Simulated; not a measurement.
```sh
dft run in.yaml --threads 2 --pin off --events-out ev --progress --plain --max-ram 4352MiB
```

```yaml
crystal:
  periodic: [false, false, false]
  atoms:
    - {symbol: C, position_ang: [1.221385, 1.357837, 0.684674]}
    - {symbol: C, position_ang: [0.432824, 0.378677, 0.489402]}
    - {symbol: O, position_ang: [-0.347962, -0.593646, 0.302842]}
    - {symbol: Na, position_ang: [-1.306247, -1.142869, -1.476919]}
basis:
  gaussian: {orbitals: "def2-TZVPPD.json"}
total_charge: -1
hamiltonian: {xc: pbe0, dispersion: d4}
output: {orbitals: {seedname: orbitals}}
```

Describe the molecule in this file.

It has 4 atoms: 2 carbon, 1 sodium and 1 oxygen (C2NaO(-)). This geometry has Cs symmetry. All atoms lie on one plane. Coordination: 1 C linear; 1 O bent.

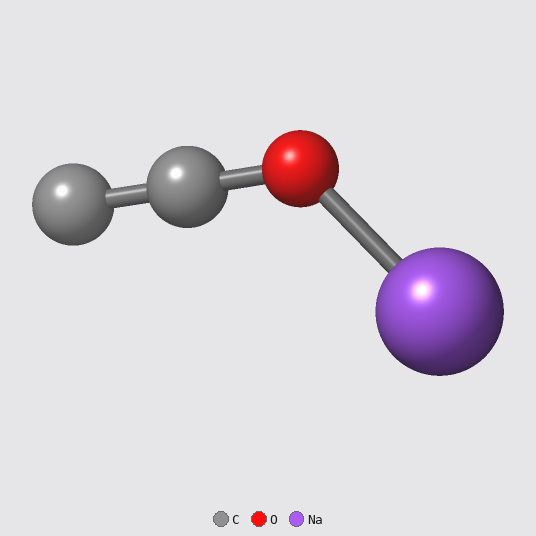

The PBE0-D4/def2-TZVPPD run behind this (4 atoms in its input) took 14 s (wall time) on 2 threads of Arm Neoverse V1. The host was shared, so the time is rough. The program was a development build.
